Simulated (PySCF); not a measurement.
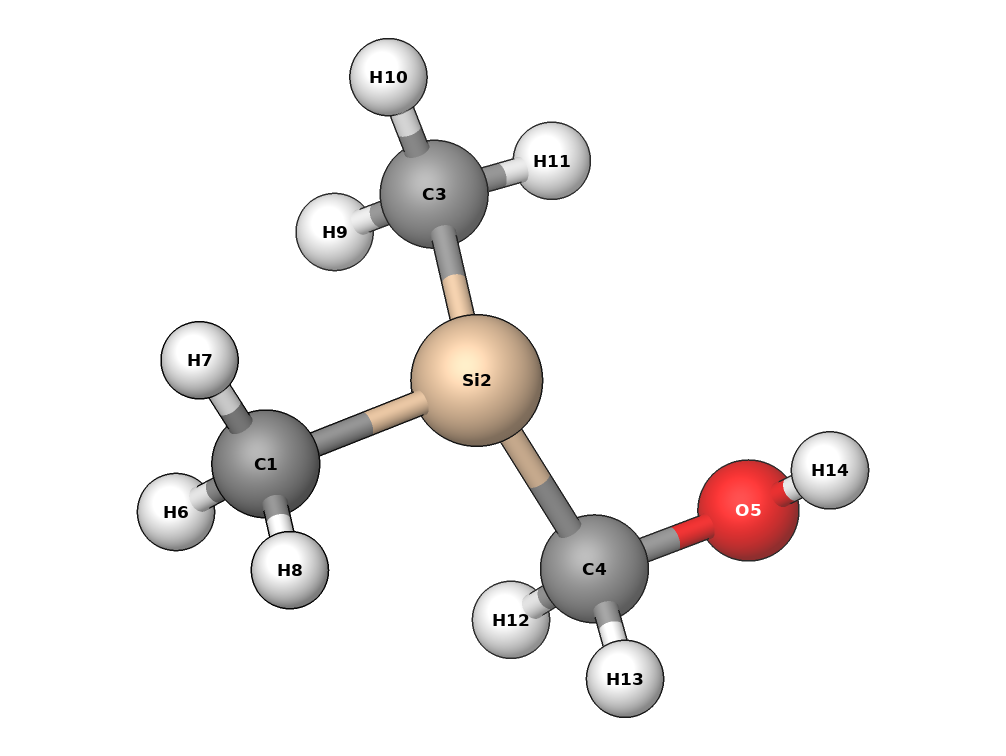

Charge 0, doublet. The computed structure is the end point of a GFN2-xTB optimisation. No frequency run is at hand to confirm it as a minimum. Level of theory: UKS B3LYP, pcH-1 on C H O Si, non-relativistic (PySCF 2.14.0). Fermi-contact and spin-dipolar terms alone, no spin-orbit part.

Question: Which nucleus has the largest dipolar (anisotropic) hyperfine coupling?

Answer: 29Si at Si2: principal values −164.2, 81.8, 82.4 MHz.

List the isotropic and dipolar parts for the nuclei with the largest dipolar parts, one of each equivalent set.

```
atom  isotope  a_iso (MHz)  dipolar part (MHz)
 Si2     29Si       −448.2  −164.2, 81.8, 82.4
  C4      13C         26.1    −5.3, −5.0, 10.3
  C3      13C         35.2     −4.6, −4.3, 8.9
  C1      13C         26.0     −3.7, −3.5, 7.2
 H10       1H          3.7     −4.6, −2.6, 7.2
 H13       1H         −0.8     −4.5, −2.4, 6.9
 H11       1H         −1.2     −4.3, −2.3, 6.7
  H7       1H          3.2     −4.1, −2.5, 6.6
```

The geometry is semi-empirical. Around Si such bond lengths and angles can be off by a tenth of an ångström or more and by several degrees, and values that hang on the shape move with them.

Timing: the PySCF run behind this (14 atoms in its input) took 38 s on one thread of Arm Neoverse V1, with a peak memory of 0.76 GiB. The host was shared, so the time is rough.
